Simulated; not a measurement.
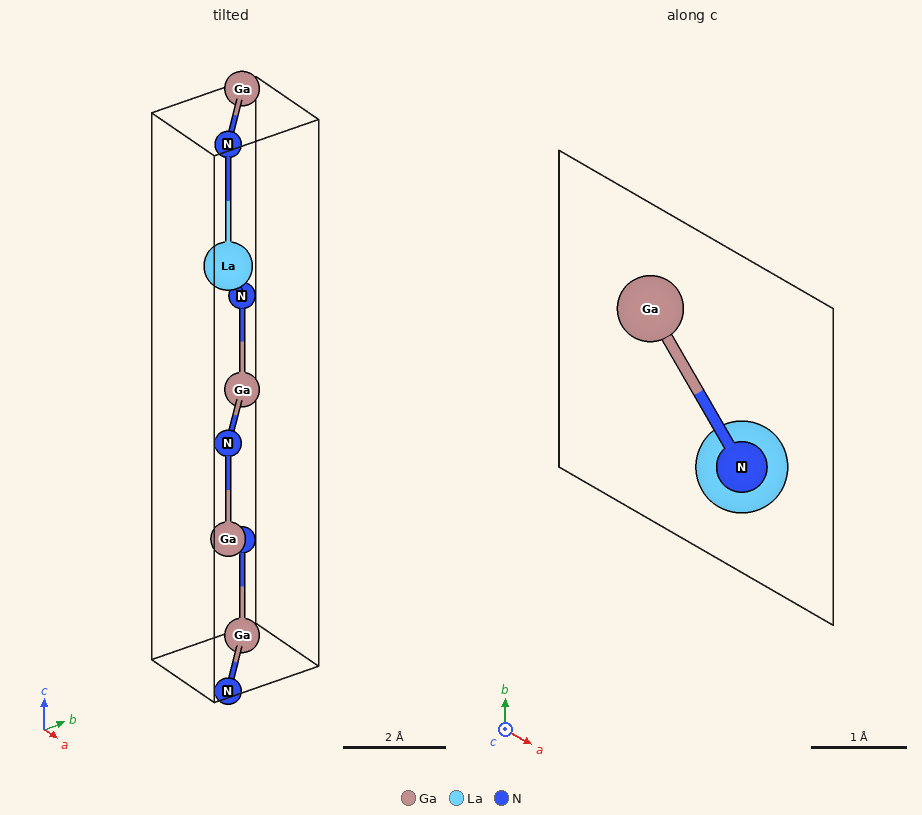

Crystal structure, ball-and-stick style, seen slightly off an axis and along the c axis. The lines enclose the conventional unit cell; boundary atoms appear with their images.

LaGa3N4, space group P3m1 (No. 156), a = 3.333 Å, b = 3.333 Å, c = 11.229 Å, α = 90.00°, β = 90.00°, γ = 120.00°. It goes back to a structure type filled with these elements by a generator (whether the compound takes this form wasn't checked). Earlier steps of the study, as a rule a relaxation of our own, may have changed the cell and positions, so they can lie some per cent off the listed ones. A calculation with the program used it as input.

This one geometry was computed with an electronic-structure code (DFT, plane waves, PAW) at five levels of theory: PBE, PBE0, r2SCAN, HSE06 and PBE with spin-orbit coupling. It was relaxed beforehand with r2SCAN.

### Which level gives the highest pressure at this volume, and what does that say about its equilibrium volume?

Highest: PBE (4.1 GPa) and PBE with spin-orbit coupling (4.1 GPa), which points to the largest equilibrium volume. Lowest, with the smallest volume: PBE0 (-0.4 GPa), r2SCAN (0.0 GPa) and HSE06 (-0.3 GPa). Levels within 0.5 GPa of each other can't be told apart.

### How does the band gap change with the level of theory?

PBE: a gap of 0.82 eV, indirect; PBE with spin-orbit coupling: a gap of 0.83 eV, indirect; r2SCAN: a gap of 1.15 eV, indirect; HSE06: a gap of 1.81 eV, indirect; PBE0: a gap of 2.48 eV, indirect.

### Collect the results in a table.

| level | cutoff (eV) | k-mesh of the run's cell | gap (eV) | pressure (GPa) |
| --- | --- | --- | --- | --- |
| PBE | 420 | 12×12×2 | 0.82 | 4.1 |
| PBE0 | 420 | 6×6×2 | 2.48 | -0.4 |
| r2SCAN | 500 | 12×12×2 | 1.15 | 0.0 |
| HSE06 | 420 | 6×6×2 | 1.81 | -0.3 |
| PBE with spin-orbit coupling | 420 | 12×12×2 | 0.83 | 4.1 |

Gaps are taken on the k-mesh, the band path or extra points of each run.

Cost: 5 timed runs behind this (inputs of 8 atoms) took 9.7 to 99 s of wall time each (median 55 s), on 4 threads of Arm Neoverse V2. Among them: PBE band structure, 9.7 s; r2SCAN single point, 16 s; HSE06 single point, 93 s; PBE0 single point, 99 s. Launch command: `dft run input.yaml --threads 4 --pin off --max-ram 6451MiB --backend cpu --events-out ev --progress --plain --runs-dir out`. This isn't a like-for-like benchmark. The hosts were shared, so the times are rough. The program was a development build.
